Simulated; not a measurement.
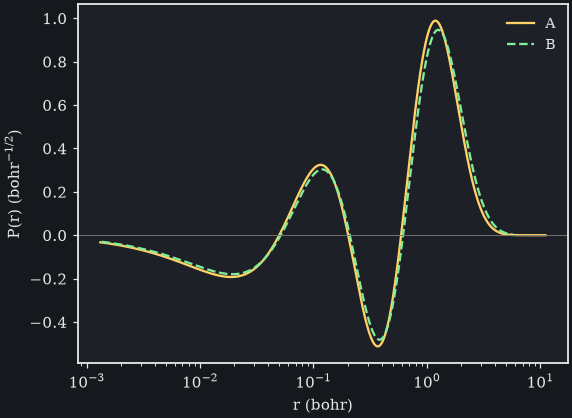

Two nuclei with the same 36 electrons, [Kr], were computed: Rb⁺; Sr²⁺. Method: scalar-relativistic Kohn-Sham, PBE, spin-polarised, spherical densities, finite nucleus; computed with the in-house radial solver.

The plot shows P(r) = r R(r) of the 4s down orbital in both runs (large components where relativistic).

Assign A and B.

A is Sr²⁺ (⟨r⟩ = 1.35 bohr, eigenvalue −54.7 eV); B is Rb⁺ (⟨r⟩ = 1.45 bohr, eigenvalue −37.6 eV). The larger nuclear charge pulls the orbital in.

Cost: of two timed runs behind this, the shorter took 6.5 s of wall time and the longer 8.4 s, on one thread (processor not recorded).
